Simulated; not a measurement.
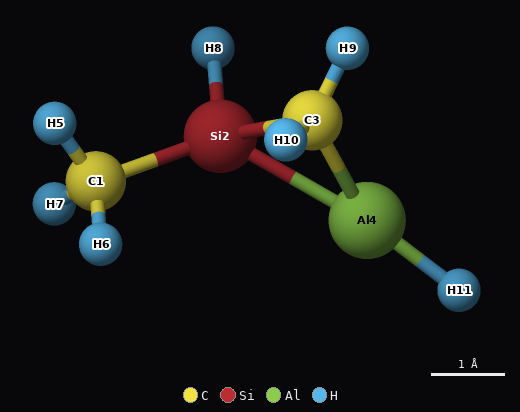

Starting structure of C$_{2}$H$_{7}$AlSi. Style: ball-and-stick. Shown at a tilt.

The start comes from PBE-D4/def2-SVP.

Computed with RKS PBE0-D4/def2-TZVP.

The input:
```yaml
crystal:
  periodic: [false, false, false]
  atoms:
    - {symbol: C, position_ang: [-1.112467, 1.469320, -0.236475]}
    - {symbol: Si, position_ang: [0.069335, 0.070786, -0.732263]}
    - {symbol: C, position_ang: [1.194719, -0.645872, 0.688130]}
    - {symbol: Al, position_ang: [0.041225, -2.137438, 0.089679]}
    - {symbol: H, position_ang: [-0.545321, 2.408784, -0.064349]}
    - {symbol: H, position_ang: [-1.657725, 1.219224, 0.695896]}
    - {symbol: H, position_ang: [-1.862201, 1.656061, -1.031739]}
    - {symbol: H, position_ang: [0.850464, 0.447612, -1.969107]}
    - {symbol: H, position_ang: [2.282529, -0.671629, 0.462861]}
    - {symbol: H, position_ang: [1.055617, -0.198036, 1.696227]}
    - {symbol: H, position_ang: [-0.250676, -3.675911, 0.421842]}
basis:
  gaussian: {orbitals: def2-TZVP}
hamiltonian: {xc: pbe0, dispersion: d4}
relax: {f_tol: 0.005, max_steps: 150}
```

Launched with:
```bash
dft run in.yaml --threads 2 --pin off --events-out ev --progress --plain --max-ram 4352MiB
```

### Predict the outcome.

The largest move after the best rigid fit is that of H10, 0.31 Å. Largest moves by element: H 0.31 Å, Si 0.12 Å, C 0.08 Å, Al 0.06 Å. Some distances before and after: Si2–C3 1.949 → 1.911 Å, Si2–Al4 2.356 → 2.329 Å, C1–Si2 1.897 → 1.875 Å, C3–Al4 1.978 → 1.957 Å. Bond angles that change, for instance: Al4–C3–H10 120.3° → 104.3°, Al4–C3–H9 119.5° → 133.1°, C1–Si2–Al4 126.3° → 135.3°. After 13 accepted moves (15 points after the start) the energy has fallen by 0.057 eV. Largest force component: 0.56 eV/Å at the start, 0.004 eV/Å at the end. The line search rejected the trial steps at points 7, 11 of the run, counted from 0. The run took 51 s on 2 threads of AMD EPYC 9B14, with other jobs on the host.

Step by step:

| step | E − E(0), eV | largest force component, eV/Å | note |
| --- | --- | --- | --- |
| 0 | 0.0000 | 0.5570 |  |
| 1 | -0.0394 | 0.1707 |  |
| 2 | -0.0442 | 0.0470 |  |
| 3 | -0.0446 | 0.0390 |  |
| 4 | -0.0465 | 0.1225 |  |
| 5 | -0.0474 | 0.3363 |  |
| 6 | -0.0509 | 0.2521 |  |
| 7 | -0.0501 | 0.1527 | rejected |
| 8 | -0.0545 | 0.0338 |  |
| 9 | -0.0556 | 0.1211 |  |
| 10 | -0.0569 | 0.0532 |  |
| 11 | -0.0566 | 0.0756 | rejected |
| 12 | -0.0573 | 0.0068 |  |
| 13 | -0.0573 | 0.0155 |  |
| 14 | -0.0574 | 0.0106 |  |
| 15 | -0.0574 | 0.0040 |  |

Final geometry:

```xyz
11

C    -1.0730    1.5364   -0.2307
Si   -0.0200    0.0437   -0.6535
C     1.2010   -0.6572    0.6392
Al    0.0899   -2.1657    0.0743
H    -0.4530    2.4358   -0.1796
H    -1.5690    1.4032    0.7325
H    -1.8425    1.6920   -0.9904
H     0.6855    0.2583   -1.9518
H     2.2706   -0.4604    0.5862
H     0.8455   -0.4235    1.6558
H    -0.0694   -3.7197    0.3388
```

The end point in the same view:

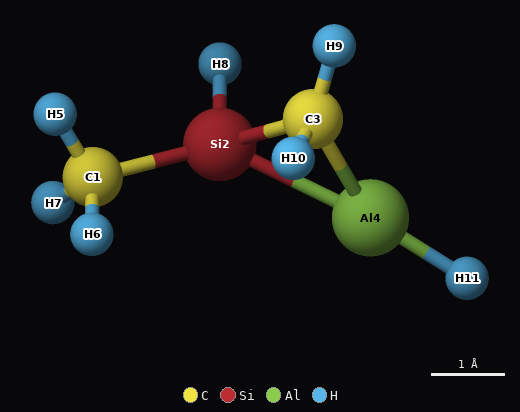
